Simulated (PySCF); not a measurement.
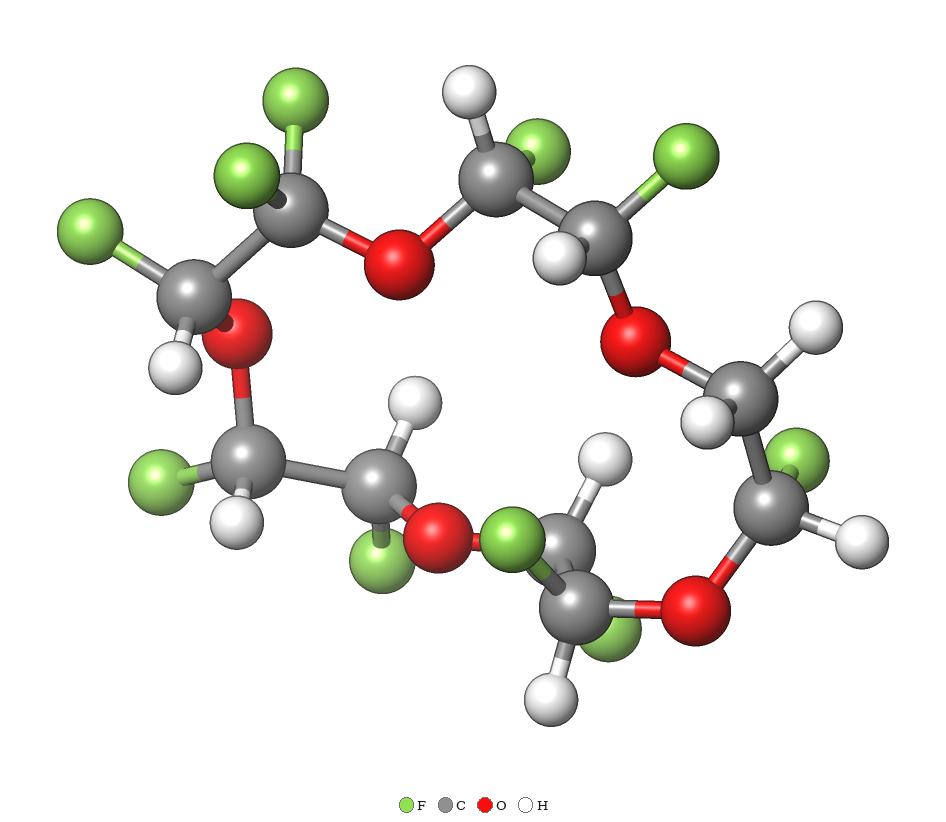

Geometry: a frame of a GFN2-xTB molecular-dynamics simulation, not a minimum. Method: PBE0/6-31G*, gas phase (PySCF 2.14.0). Excitations: vertical, Tamm–Dancoff approximation.

**What is the LUMO energy (Kohn–Sham orbital)?**

1.46 eV.

**Give the lowest vertical singlet excitation at this level.**

8.50 eV.

**What is the HOMO energy (Kohn–Sham orbital)?**

−8.49 eV.

**What is the dipole moment?**

4.89 D.

Cost: the PySCF run behind this (35 atoms in its input) took 86 s of wall time on one thread of Arm Neoverse N1, with a peak memory of 0.67 GiB. The host was shared with other jobs, which can slow a run.
